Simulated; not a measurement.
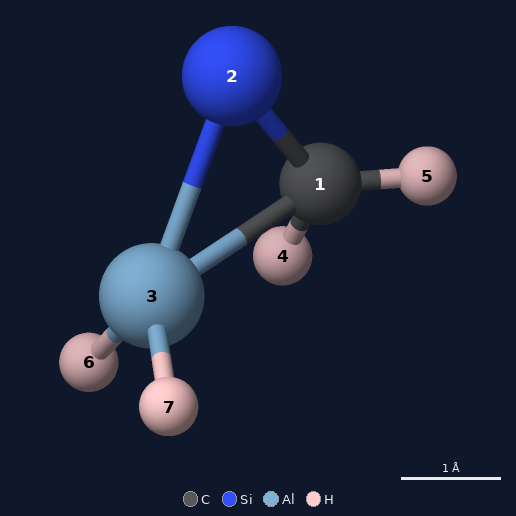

The atoms are numbered. State: charge −1, singlet. The computed structure is the end point of a PBE0-D4/def2-TZVPD optimisation. No frequency run is at hand to confirm it as a minimum.

Q: Which bond is the longest?

A: Si2–Al3, 2.385 Å.

Timing: the PBE0-D4/def2-TZVPD relaxation behind this (7 atoms in its input) needed 1.8 min on 2 threads of Arm Neoverse V1. The host was shared with other jobs. The program was a development build.
